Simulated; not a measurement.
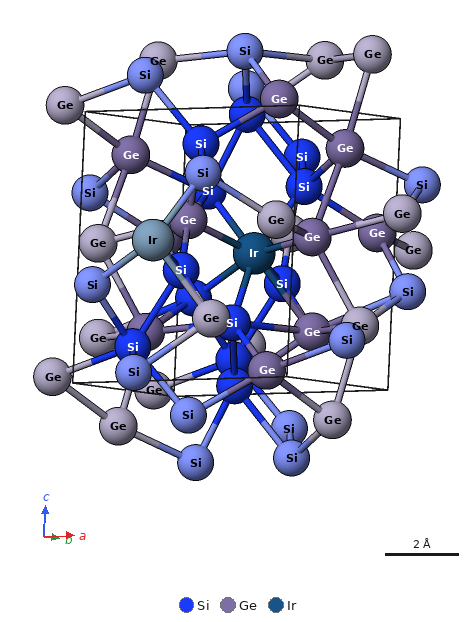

**Figure 1.** The input geometry (ball-and-stick view of the cell of the calculation, set on other vectors, seen at an oblique angle; neighbours outside the cell are drawn fainter). An atom can appear more than once, as a periodic image.

**Ge₇IrSi₈: geometry relaxation (part 1 of 2)**

System: Ge₇IrSi₈ (P1, 16 atoms in the cell).
Method: DFT PBE, scalar-relativistic, plane waves, PAW, no spin polarisation.

The structure was built on a prototype by a generator; it need not be a known phase. It belongs to a series of runs on one base structure; here: elements placed on the bcc lattice with like neighbours, relaxed further on a centred mesh.

The input:
```yaml
crystal:
  lattice:
    - [7.544049055, 0.1406821045, -0.3081845592]
    - [0.1406821045, 5.9718491337, -0.7171628845]
    - [-0.3081845592, -0.7171628845, 6.6764637792]
  atoms:
    - { symbol: Si, position: [0.8719919355, 0.7302200841, 0.0068686319] }
    - { symbol: Si, position: [0.1286164434, 0.4718378269, 0.0420309772] }
    - { symbol: Si, position: [0.5981720307, 0.5009531276, 0.9663625242] }
    - { symbol: Si, position: [0.7722652742, 0.445652728, 0.3779382494] }
    - { symbol: Si, position: [0.9872137092, 0.5630277305, 0.6754513104] }
    - { symbol: Si, position: [0.2570188165, 0.3020893208, 0.7192563213] }
    - { symbol: Si, position: [0.2657094214, 0.7326163827, 0.6832978804] }
    - { symbol: Si, position: [0.6546068375, 0.8068648266, 0.7437127873] }
    - { symbol: Ge, position: [0.4231553654, 0.0526474691, 0.9344776077] }
    - { symbol: Ge, position: [0.1378186316, 0.9855986792, 0.4382665482] }
    - { symbol: Ge, position: [0.9661724048, 0.162590857, 0.1405758669] }
    - { symbol: Ge, position: [0.4682928151, 0.0622841369, 0.3185618805] }
    - { symbol: Ge, position: [0.3946056697, 0.6221578182, 0.2668964601] }
    - { symbol: Ge, position: [0.795967585, 0.8612528981, 0.403765293] }
    - { symbol: Ge, position: [0.79300253, 0.2372154205, 0.7298892211] }
    - { symbol: Ir, position: [0.5066835711, 0.455210543, 0.5798966317] }
  symmetry: { detect: false }
basis:
  ecutwfc: 420
kpoints:
  mp_grid: { grid: [3, 4, 3] }
hamiltonian:
  xc: pbe
scf:
  occupations: { method: gaussian, width: 0.1 }
  lower_state_search: "off"
output:
  forces: true
  stress: true
  eigenvalues: true
relax:
  adjacent_minimum: "off"
  f_tol: 0.04
  max_steps: 25
  cell: { stress_tol: 0.3 }
```

Run on 4 threads of Intel Xeon (Sapphire Rapids), 32 GiB of memory available, shared host.

Command:
```bash
dft run input.yaml --threads 4 --pin off --max-ram 9216MiB --backend cpu --events-out ev --progress --plain --runs-dir out
```

Output:
```
Engine: dft, x86_64-unknown-linux-gnu
Pseudopotentials: kind: paw
Pseudopotential: Si, paw, valence charge 4, recommended cutoff 420 eV (normal), Si.paw
Pseudopotential: Ge, paw, valence charge 14, recommended cutoff 420 eV (normal), Ge.paw
Pseudopotential: Ir, paw, valence charge 17, recommended cutoff 420 eV (normal), Ir.paw
Functional definition: PBE
  parameter kappa = 0.804
  parameter beta = 0.06672455060314922
  exchange = pbe_x(kappa = kappa, mu = beta*pi^2/3)
  correlation = pbe_c(beta = beta)
Crystal: 16 atoms, lattice volume = 296.270 Å³
Basis set: ecut = 420 eV, 5787 PW (Γ), exchange–correlation on 108×90×90 points (8 copies of the dense FFT grid, shifted against one another)
Bands: 90, of which v1, the nominal top of the filled ones, is band 74 counted from 1 (73 counted from 0)
Symmetry: 1 space group operations
k-points: 19 of 36 (time reversal used)
Non-local potential: Si, projectors of the file, l = 0: 2, l = 1: 2, l = 2: 2
Non-local potential: Ge, projectors of the file, l = 0: 2, l = 1: 2, l = 2: 3, l = 3: 1
Non-local potential: Ir, projectors of the file, l = 0: 3, l = 1: 2, l = 2: 2, l = 3: 1
PAW form: soft (Blöchl's): semilocal exchange-correlation on the pseudo side does not see the compensation charge
PAW one-centre angular grid: Si, 110 points (default); XC on 64 Gauss nodes
PAW one-centre angular grid: Ge, 590 points (default); XC on 64 Gauss nodes
PAW one-centre angular grid: Ir, 590 points (default); XC on 64 Gauss nodes
Initial density: superposition of atomic densities (neutral atoms: chi_scale 0, normalization atom), corrected by the library's trained network
Initial wavefunctions: pseudopotential atomic-orbital guess
Functional: x = pbe(κ = 0.804, μ = 0.2195149727645171), c = pbe(β = 0.06672455060314922)
SCF iter   1: F=—  HF=-47082.971595 eV  |F-HF|=—  |Δ(HF+E_count)|=         —  Δρ=3.09e-3  dr2=4.15e-2  ethr=1.77e-3  ⟨swp⟩=6.1  Hψ=6530  notcnv=0
preconditioner: auto → Kerker (q_TF=auto, 2.428 Å⁻¹)  [metal: Δε(μ)=0.005 eV  Ē_g=17.289 eV  σ=0.100 eV  W_gap=0.03  n_scr=70 (ndim 8)  ℏωp=25.4 eV  f_vac=0.001  D(μ)=7.27/eV (n_scr^D=46)]
SCF iter   2: F=—  HF=-47082.973106 eV  |F-HF|=—  |Δ(HF+E_count)|=   1.51e-3  Δρ=1.89e-3  dr2=1.79e-2  ethr=2.82e-5  ⟨swp⟩=2.0  Hψ=2589  notcnv=0
SCF iter   3: F=—  HF=-47082.971712 eV  |F-HF|=—  |Δ(HF+E_count)|=   1.39e-3  Δρ=3.46e-4  dr2=8.00e-4  ethr=1.22e-5  ⟨swp⟩=2.0  Hψ=1932  notcnv=0
SCF iter   4: F=—  HF=-47082.971597 eV  |F-HF|=—  |Δ(HF+E_count)|=   1.15e-4  Δρ=1.58e-4  dr2=1.21e-4  ethr=5.44e-7  ⟨swp⟩=2.1  Hψ=2870  notcnv=0
SCF iter   5: F=—  HF=-47082.971592 eV  |F-HF|=—  |Δ(HF+E_count)|=   4.72e-6  Δρ=7.84e-5  dr2=3.56e-5  ethr=8.25e-8  ⟨swp⟩=2.3  Hψ=2865  notcnv=0
SCF iter   6: F=—  HF=-47082.971642 eV  |F-HF|=—  |Δ(HF+E_count)|=   4.92e-5  Δρ=2.38e-5  dr2=3.74e-6  ethr=2.42e-8  ⟨swp⟩=2.0  Hψ=2869  notcnv=0
SCF iter   7: F=—  HF=-47082.971642 eV  |F-HF|=—  |Δ(HF+E_count)|=   2.82e-7  Δρ=9.01e-6  dr2=6.57e-7  ethr=2.54e-9  ⟨swp⟩=2.1  Hψ=2326  notcnv=0
SCF iter   8: F=-47082.971642 eV  HF=-47082.971642 eV  |F-HF|=2.86e-8  |Δ(HF+E_count)|=   1.13e-7  Δρ=2.86e-6  dr2=7.46e-8  ethr=6.80e-11  ⟨swp⟩=8.4  Hψ=7337  notcnv=0
SCF 1 converged in 8 iterations: F = -47082.971642 eV  dr2 = 7.46e-8
  greatest PAW one-centre occupation: 1.000 electrons in one spin orbital (limit 2), on the Ir atom at site 15 (counted from 0), in its partial waves of l = 0
relax step   1: F+E_penalty+E_count = -47082.97164199 eV  Δ(F+E_penalty+E_count) = +0.000e0 eV  max|allowed force component| = 2.622e-1 eV/Å  Δτ_max = 0.0000 Å  P = +0.399 GPa  Ω = 296.270 Å³  (8 SCF iters, dr2 threshold 1.00e-7 eV, accepted)
Crystal: 16 atoms, lattice volume = 297.829 Å³
Basis set: ecut = 420 eV, 5811 PW (Γ), exchange–correlation on 108×90×90 points (8 copies of the dense FFT grid, shifted against one another)
Initial density: handed on by an earlier stage of this run
Initial wavefunctions: those handed on with the density
iter 1 solved again at ethr=1.74e-5 eV; its pass at ethr=3.10e-3 eV (dr2=2.56e-2 eV) is discarded
SCF iter   1: F=—  HF=-47083.085071 eV  |F-HF|=—  |Δ(HF+E_count)|=         —  Δρ=2.98e-3  dr2=2.57e-2  ethr=1.74e-5  ⟨swp⟩=1.2  Hψ=9304  notcnv=0
preconditioner: auto → Kerker (q_TF=auto, 2.425 Å⁻¹)  [metal: Δε(μ)=0.027 eV  Ē_g=17.278 eV  σ=0.100 eV  W_gap=0.15  n_scr=68 (ndim 8)  ℏωp=25.4 eV  f_vac=0.000  D(μ)=6.88/eV (n_scr^D=42)]
SCF iter   2: F=—  HF=-47083.082428 eV  |F-HF|=—  |Δ(HF+E_count)|=   2.64e-3  Δρ=1.76e-3  dr2=1.04e-2  ethr=1.74e-5  ⟨swp⟩=1.0  Hψ=1710  notcnv=0
SCF iter   3: F=—  HF=-47083.080778 eV  |F-HF|=—  |Δ(HF+E_count)|=   1.65e-3  Δρ=2.12e-4  dr2=1.78e-4  ethr=7.08e-6  ⟨swp⟩=2.1  Hψ=2024  notcnv=0
SCF iter   4: F=—  HF=-47083.080829 eV  |F-HF|=—  |Δ(HF+E_count)|=   5.15e-5  Δρ=8.28e-5  dr2=2.18e-5  ethr=1.21e-7  ⟨swp⟩=2.0  Hψ=3035  notcnv=0
SCF iter   5: F=—  HF=-47083.080816 eV  |F-HF|=—  |Δ(HF+E_count)|=   1.33e-5  Δρ=3.71e-5  dr2=6.60e-6  ethr=1.48e-8  ⟨swp⟩=2.0  Hψ=3026  notcnv=0
SCF iter   6: F=-47083.080816 eV  HF=-47083.080816 eV  |F-HF|=1.91e-8  |Δ(HF+E_count)|=   4.27e-7  Δρ=1.01e-5  dr2=6.18e-7  ethr=1.09e-9  ⟨swp⟩=3.5  Hψ=7155  notcnv=0
SCF 2 converged in 6 iterations: F = -47083.080816 eV  dr2 = 6.18e-7
[... from here on the iterations of each SCF are left out, up to the last one ...]
relax step   2: F+E_penalty+E_count = -47083.08081619 eV  Δ(F+E_penalty+E_count) = -1.092e-1 eV  max|allowed force component| = 2.098e-1 eV/Å  Δτ_max = 0.0579 Å  P = -0.060 GPa  Ω = 297.829 Å³  energy of the carried Pulay correction = -2.917e-4 eV  (6 SCF iters, dr2 threshold 1.60e-6 eV, accepted)
Crystal: 16 atoms, lattice volume = 297.283 Å³
Basis set: ecut = 420 eV, 5795 PW (Γ), exchange–correlation on 108×90×90 points (8 copies of the dense FFT grid, shifted against one another)
preconditioner: auto → Kerker (q_TF=auto, 2.426 Å⁻¹)  [metal: Δε(μ)=0.037 eV  Ē_g=17.281 eV  σ=0.100 eV  W_gap=0.21  n_scr=68 (ndim 8)  ℏωp=25.4 eV  f_vac=0.000  D(μ)=5.39/eV (n_scr^D=26)]
SCF 3 converged in 6 iterations: F = -47083.143236 eV  dr2 = 1.14e-6
relax step   3: F+E_penalty+E_count = -47083.14323613 eV  Δ(F+E_penalty+E_count) = -6.242e-2 eV  max|allowed force component| = 1.621e-1 eV/Å  Δτ_max = 0.0911 Å  P = -0.032 GPa  Ω = 297.283 Å³  energy of the carried Pulay correction = -1.897e-4 eV  (6 SCF iters, dr2 threshold 1.60e-6 eV, accepted)
Crystal: 16 atoms, lattice volume = 296.810 Å³
Basis set: ecut = 420 eV, 5799 PW (Γ), exchange–correlation on 108×90×90 points (8 copies of the dense FFT grid, shifted against one another)
preconditioner: auto → Kerker (q_TF=auto, 2.427 Å⁻¹)  [metal: Δε(μ)=0.008 eV  Ē_g=17.310 eV  σ=0.100 eV  W_gap=0.05  n_scr=68 (ndim 8)  ℏωp=25.4 eV  f_vac=0.000  D(μ)=5.98/eV (n_scr^D=30)]
SCF 4 converged in 7 iterations: F = -47083.081354 eV  dr2 = 4.41e-7
relax step   4: F+E_penalty+E_count = -47083.08135415 eV  Δ(F+E_penalty+E_count) = +6.188e-2 eV  max|allowed force component| = 3.850e-1 eV/Å  Δτ_max = 0.2000 Å  P = +0.774 GPa  Ω = 296.810 Å³  energy of the carried Pulay correction = -1.012e-4 eV  (7 SCF iters, dr2 threshold 1.60e-6 eV, rejected (line search))
Crystal: 16 atoms, lattice volume = 298.075 Å³
Basis set: ecut = 420 eV, 5819 PW (Γ), exchange–correlation on 108×90×90 points (8 copies of the dense FFT grid, shifted against one another)
preconditioner: auto → Kerker (q_TF=auto, 2.425 Å⁻¹)  [metal: Δε(μ)=0.042 eV  Ē_g=17.291 eV  σ=0.100 eV  W_gap=0.23  n_scr=68 (ndim 8)  ℏωp=25.4 eV  f_vac=0.000  D(μ)=5.24/eV (n_scr^D=24)]
SCF 5 converged in 10 iterations: F = -47083.187894 eV  dr2 = 1.53e-9
relax step   5: F+E_penalty+E_count = -47083.18789404 eV  Δ(F+E_penalty+E_count) = -4.466e-2 eV  max|allowed force component| = 1.243e-1 eV/Å  Δτ_max = 0.0977 Å  P = -0.070 GPa  Ω = 298.075 Å³  energy of the carried Pulay correction = -3.377e-4 eV  (10 SCF iters, accepted)
Crystal: 16 atoms, lattice volume = 297.414 Å³
Basis set: ecut = 420 eV, 5803 PW (Γ), exchange–correlation on 108×90×90 points (8 copies of the dense FFT grid, shifted against one another)
preconditioner: auto → Kerker (q_TF=auto, 2.426 Å⁻¹)  [metal: Δε(μ)=0.017 eV  Ē_g=17.291 eV  σ=0.100 eV  W_gap=0.10  n_scr=68 (ndim 8)  ℏωp=25.4 eV  f_vac=0.000  D(μ)=4.92/eV (n_scr^D=24)]
SCF 6 converged in 7 iterations: F = -47083.211186 eV  dr2 = 1.09e-7
relax step   6: F+E_penalty+E_count = -47083.21118604 eV  Δ(F+E_penalty+E_count) = -2.329e-2 eV  max|allowed force component| = 5.707e-2 eV/Å  Δτ_max = 0.0952 Å  P = +0.107 GPa  Ω = 297.414 Å³  energy of the carried Pulay correction = -2.142e-4 eV  (7 SCF iters, dr2 threshold 9.66e-7 eV, accepted)
Crystal: 16 atoms, lattice volume = 297.703 Å³
Basis set: ecut = 420 eV, 5829 PW (Γ), exchange–correlation on 108×90×90 points (8 copies of the dense FFT grid, shifted against one another)
preconditioner: auto → Kerker (q_TF=auto, 2.426 Å⁻¹)  [metal: Δε(μ)=0.004 eV  Ē_g=17.293 eV  σ=0.100 eV  W_gap=0.03  n_scr=68 (ndim 8)  ℏωp=25.4 eV  f_vac=0.000  D(μ)=5.04/eV (n_scr^D=24)]
SCF 7 converged in 7 iterations: F = -47083.228271 eV  dr2 = 2.50e-7
relax step   7: F+E_penalty+E_count = -47083.22827102 eV  Δ(F+E_penalty+E_count) = -1.708e-2 eV  max|allowed force component| = 1.246e-1 eV/Å  Δτ_max = 0.0966 Å  P = +0.082 GPa  Ω = 297.703 Å³  energy of the carried Pulay correction = -2.682e-4 eV  (7 SCF iters, dr2 threshold 4.88e-7 eV, accepted)
Crystal: 16 atoms, lattice volume = 297.644 Å³
Basis set: ecut = 420 eV, 5823 PW (Γ), exchange–correlation on 108×90×90 points (8 copies of the dense FFT grid, shifted against one another)
preconditioner: auto → Kerker (q_TF=auto, 2.426 Å⁻¹)  [metal: Δε(μ)=0.025 eV  Ē_g=17.309 eV  σ=0.100 eV  W_gap=0.14  n_scr=68 (ndim 8)  ℏωp=25.4 eV  f_vac=0.000  D(μ)=4.70/eV (n_scr^D=24)]
SCF 8 converged in 7 iterations: F = -47083.251820 eV  dr2 = 1.75e-7
relax step   8: F+E_penalty+E_count = -47083.25182006 eV  Δ(F+E_penalty+E_count) = -2.355e-2 eV  max|allowed force component| = 1.784e-1 eV/Å  Δτ_max = 0.1455 Å  P = +0.110 GPa  Ω = 297.644 Å³  energy of the carried Pulay correction = -2.572e-4 eV  (7 SCF iters, dr2 threshold 9.70e-7 eV, accepted)
Crystal: 16 atoms, lattice volume = 298.477 Å³
preconditioner: auto → Kerker (q_TF=auto, 2.425 Å⁻¹)  [metal: Δε(μ)=0.042 eV  Ē_g=17.321 eV  σ=0.100 eV  W_gap=0.23  n_scr=70 (ndim 8)  ℏωp=25.3 eV  f_vac=0.000  D(μ)=4.01/eV (n_scr^D=18)]
SCF 9 converged in 7 iterations: F = -47083.279346 eV  dr2 = 2.69e-7
relax step   9: F+E_penalty+E_count = -47083.27934572 eV  Δ(F+E_penalty+E_count) = -2.753e-2 eV  max|allowed force component| = 2.492e-1 eV/Å  Δτ_max = 0.1997 Å  P = +0.013 GPa  Ω = 298.477 Å³  energy of the carried Pulay correction = -4.126e-4 eV  (7 SCF iters, dr2 threshold 1.60e-6 eV, accepted)
Crystal: 16 atoms, lattice volume = 299.301 Å³
Basis set: ecut = 420 eV, 5853 PW (Γ), exchange–correlation on 108×90×90 points (8 copies of the dense FFT grid, shifted against one another)
preconditioner: auto → Kerker (q_TF=auto, 2.423 Å⁻¹)  [metal: Δε(μ)=0.015 eV  Ē_g=17.288 eV  σ=0.100 eV  W_gap=0.09  n_scr=68 (ndim 8)  ℏωp=25.3 eV  f_vac=0.000  D(μ)=4.78/eV (n_scr^D=24)]
SCF 10 converged in 7 iterations: F = -47083.302730 eV  dr2 = 2.29e-7
relax step  10: F+E_penalty+E_count = -47083.30272966 eV  Δ(F+E_penalty+E_count) = -2.338e-2 eV  max|allowed force component| = 2.459e-1 eV/Å  Δτ_max = 0.1213 Å  P = -0.289 GPa  Ω = 299.301 Å³  energy of the carried Pulay correction = -5.659e-4 eV  (7 SCF iters, dr2 threshold 1.60e-6 eV, accepted)
Crystal: 16 atoms, lattice volume = 296.568 Å³
Basis set: ecut = 420 eV, 5777 PW (Γ), exchange–correlation on 108×90×90 points (8 copies of the dense FFT grid, shifted against one another)
preconditioner: auto → Kerker (q_TF=auto, 2.427 Å⁻¹)  [metal: Δε(μ)=0.043 eV  Ē_g=17.338 eV  σ=0.100 eV  W_gap=0.24  n_scr=72 (ndim 8)  ℏωp=25.4 eV  f_vac=0.000  D(μ)=3.91/eV (n_scr^D=18)]
SCF 11 converged in 7 iterations: F = -47083.161446 eV  dr2 = 1.21e-6
relax step  11: F+E_penalty+E_count = -47083.16144639 eV  Δ(F+E_penalty+E_count) = +1.413e-1 eV  max|allowed force component| = 7.539e-1 eV/Å  Δτ_max = 0.2000 Å  P = +0.601 GPa  Ω = 296.568 Å³  energy of the carried Pulay correction = -5.586e-5 eV  (7 SCF iters, dr2 threshold 1.60e-6 eV, rejected (line search))
Crystal: 16 atoms, lattice volume = 299.255 Å³
Basis set: ecut = 420 eV, 5849 PW (Γ), exchange–correlation on 108×90×90 points (8 copies of the dense FFT grid, shifted against one another)
preconditioner: auto → Kerker (q_TF=auto, 2.423 Å⁻¹)  [metal: Δε(μ)=0.013 eV  Ē_g=17.304 eV  σ=0.100 eV  W_gap=0.07  n_scr=70 (ndim 8)  ℏωp=25.3 eV  f_vac=0.000  D(μ)=4.30/eV (n_scr^D=20)]
SCF 12 converged in 10 iterations: F = -47083.340232 eV  dr2 = 3.70e-9
relax step  12: F+E_penalty+E_count = -47083.34023159 eV  Δ(F+E_penalty+E_count) = -3.750e-2 eV  max|allowed force component| = 9.414e-2 eV/Å  Δτ_max = 0.0651 Å  P = -0.076 GPa  Ω = 299.255 Å³  energy of the carried Pulay correction = -5.574e-4 eV  (10 SCF iters, accepted)
Crystal: 16 atoms, lattice volume = 298.494 Å³
Basis set: ecut = 420 eV, 5825 PW (Γ), exchange–correlation on 108×90×90 points (8 copies of the dense FFT grid, shifted against one another)
preconditioner: auto → Kerker (q_TF=auto, 2.424 Å⁻¹)  [metal: Δε(μ)=0.009 eV  Ē_g=17.313 eV  σ=0.100 eV  W_gap=0.05  n_scr=72 (ndim 8)  ℏωp=25.3 eV  f_vac=0.000  D(μ)=4.20/eV (n_scr^D=20)]
SCF 13 converged in 6 iterations: F = -47083.343367 eV  dr2 = 3.70e-7
relax step  13: F+E_penalty+E_count = -47083.34336700 eV  Δ(F+E_penalty+E_count) = -3.135e-3 eV  max|allowed force component| = 7.273e-2 eV/Å  Δτ_max = 0.0621 Å  P = +0.175 GPa  Ω = 298.494 Å³  energy of the carried Pulay correction = -4.157e-4 eV  (6 SCF iters, dr2 threshold 5.54e-7 eV, accepted)
Crystal: 16 atoms, lattice volume = 299.175 Å³
preconditioner: auto → Kerker (q_TF=auto, 2.424 Å⁻¹)  [metal: Δε(μ)=0.045 eV  Ē_g=17.308 eV  σ=0.100 eV  W_gap=0.24  n_scr=70 (ndim 8)  ℏωp=25.3 eV  f_vac=0.000  D(μ)=4.31/eV (n_scr^D=20)]
SCF 14 converged in 7 iterations: F = -47083.342438 eV  dr2 = 4.72e-8
relax step  14: F+E_penalty+E_count = -47083.34243840 eV  Δ(F+E_penalty+E_count) = +9.286e-4 eV  max|allowed force component| = 8.167e-2 eV/Å  Δτ_max = 0.0690 Å  P = +0.086 GPa  Ω = 299.175 Å³  energy of the carried Pulay correction = -5.424e-4 eV  (7 SCF iters, dr2 threshold 4.04e-7 eV, rejected (line search))
Crystal: 16 atoms, lattice volume = 299.606 Å³
Basis set: ecut = 420 eV, 5857 PW (Γ), exchange–correlation on 108×90×90 points (8 copies of the dense FFT grid, shifted against one another)
preconditioner: auto → Kerker (q_TF=auto, 2.423 Å⁻¹)  [metal: Δε(μ)=0.044 eV  Ē_g=17.304 eV  σ=0.100 eV  W_gap=0.23  n_scr=70 (ndim 8)  ℏωp=25.3 eV  f_vac=0.000  D(μ)=4.24/eV (n_scr^D=20)]
SCF 15 converged in 8 iterations: F = -47083.350164 eV  dr2 = 2.31e-9
relax step  15: F+E_penalty+E_count = -47083.35016412 eV  Δ(F+E_penalty+E_count) = -6.797e-3 eV  max|allowed force component| = 1.949e-2 eV/Å  Δτ_max = 0.0337 Å  P = -0.048 GPa  Ω = 299.606 Å³  energy of the carried Pulay correction = -6.224e-4 eV  (8 SCF iters, accepted)
Initial wavefunctions: pseudopotential atomic-orbital guess (no wavefunctions were taken with the density)
iter 1 solved again at ethr=7.69e-7 eV; its pass at ethr=3.10e-3 eV (dr2=1.13e-3 eV) is discarded
SCF iter   1: F=—  HF=-47083.298648 eV  |F-HF|=—  |Δ(HF+E_count)|=         —  Δρ=1.91e-3  dr2=3.17e-4  ethr=7.69e-7  ⟨swp⟩=3.0  Hψ=10546  notcnv=0
preconditioner: auto → Kerker (q_TF=auto, 2.423 Å⁻¹)  [metal: Δε(μ)=0.044 eV  Ē_g=17.303 eV  σ=0.100 eV  W_gap=0.24  n_scr=70 (ndim 8)  ℏωp=25.3 eV  f_vac=0.000  D(μ)=4.22/eV (n_scr^D=20)]
SCF iter   2: F=—  HF=-47083.346870 eV  |F-HF|=—  |Δ(HF+E_count)|=   4.82e-2  Δρ=9.69e-4  dr2=7.08e-5  ethr=2.15e-7  ⟨swp⟩=2.8  Hψ=2936  notcnv=0
SCF iter   3: F=—  HF=-47083.362864 eV  |F-HF|=—  |Δ(HF+E_count)|=   1.60e-2  Δρ=1.52e-4  dr2=3.75e-6  ethr=4.82e-8  ⟨swp⟩=2.2  Hψ=2476  notcnv=0
SCF iter   4: F=—  HF=-47083.363287 eV  |F-HF|=—  |Δ(HF+E_count)|=   4.22e-4  Δρ=1.83e-5  dr2=9.69e-7  ethr=2.55e-9  ⟨swp⟩=2.0  Hψ=3032  notcnv=0
SCF iter   5: F=—  HF=-47083.363289 eV  |F-HF|=—  |Δ(HF+E_count)|=   2.53e-6  Δρ=7.26e-6  dr2=3.71e-7  ethr=6.59e-10  ⟨swp⟩=2.0  Hψ=3034  notcnv=0
SCF iter   6: F=—  HF=-47083.363289 eV  |F-HF|=—  |Δ(HF+E_count)|=   9.39e-8  Δρ=2.97e-6  dr2=7.86e-8  ethr=2.52e-10  ⟨swp⟩=2.1  Hψ=2359  notcnv=0
SCF iter   7: F=-47083.363289 eV  HF=-47083.363289 eV  |F-HF|=1.21e-9  |Δ(HF+E_count)|=   6.18e-9  Δρ=5.10e-7  dr2=1.05e-9  ethr=3.92e-12  ⟨swp⟩=3.2  Hψ=6159  notcnv=0
SCF 16 converged in 7 iterations: F = -47083.363289 eV  dr2 = 1.05e-9
relax step  16: F+E_penalty+E_count = -47083.36328919 eV  Δ(F+E_penalty+E_count) = -1.313e-2 eV  max|allowed force component| = 1.912e-2 eV/Å  Δτ_max = 0.0000 Å  P = +0.041 GPa  Ω = 299.606 Å³  stress off target by 2.34e-1 GPa  SCF on the basis re-selected at this cell (its energy is not comparable with the rows above)  (7 SCF iters)
```

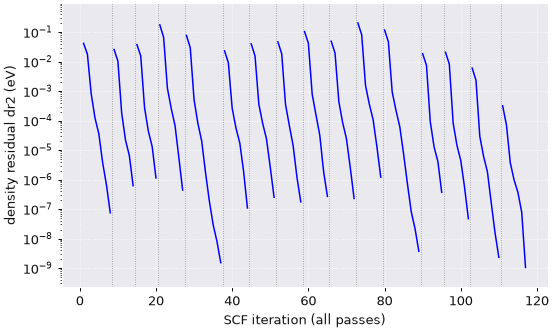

**Figure 2.** Convergence of the self-consistent field: density residual dr2 against the SCF iteration. The dotted lines part the SCF passes of the relaxation: geometry steps, rejected trials and re-solves on a re-selected basis. The 16 passes take 6 to 10 iterations each, 117 in all.

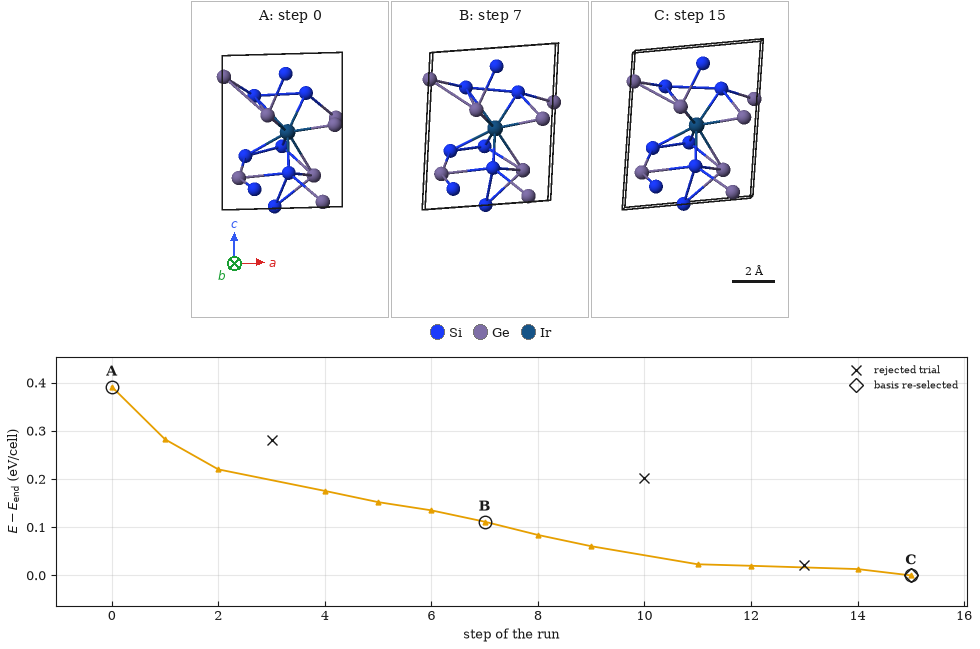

**Figure 3.** Frames of the relaxation (ball-and-stick view of the cell of the calculation, set on other vectors, along the b axis) above the curves, on which the letters mark them (the first geometry is step 0 here and step 1 in the log).

Timing: the PBE cell relaxation behind this (16 atoms in its input) needed 4.3 min of wall time on 4 threads of Intel Xeon Platinum 8488C (Sapphire Rapids). The machine was shared, and the program was a development build.
